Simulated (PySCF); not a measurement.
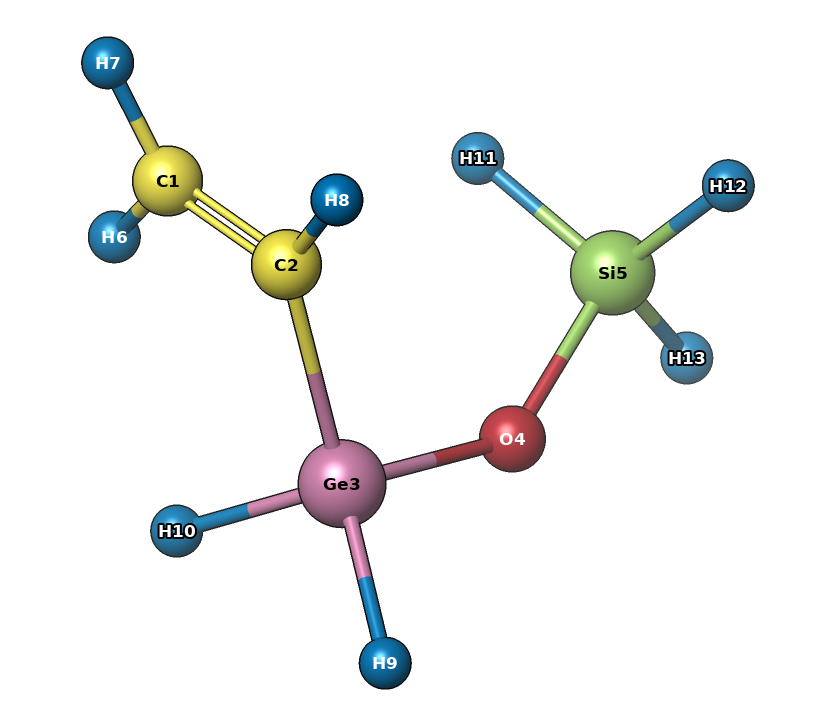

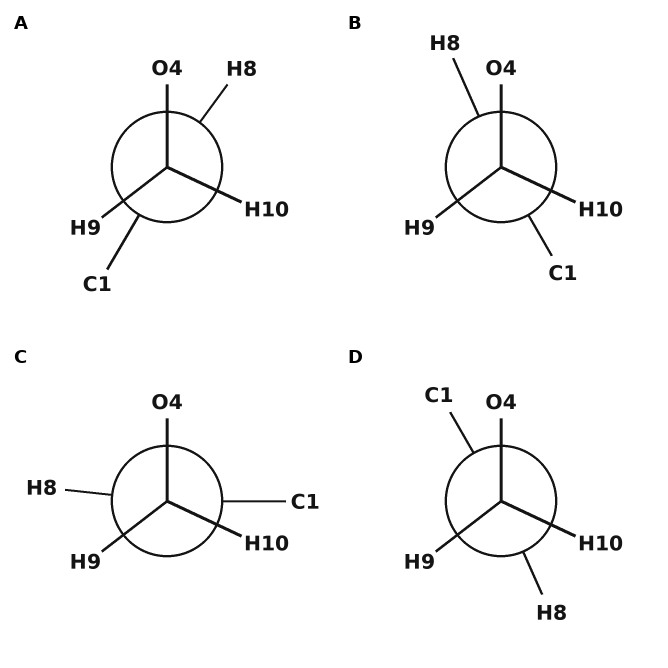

Depth is shown by fading: the farther an atom, the more it takes the colour of the background. Bonds that would overlap in a projection are set slightly apart. Geometry: a frame of a GFN2-xTB molecular-dynamics simulation, not a minimum.

Which Newman projection shows the view along Ge3–C2, with Ge3 in front?

C. The torsion angle O4–Ge3–C2–C1 is 90°, about perpendicular.

Cost: the PBE0/pcSseg-1 NMR shielding run behind this (13 atoms in its input) took 40 s of wall time on one thread (processor not recorded).
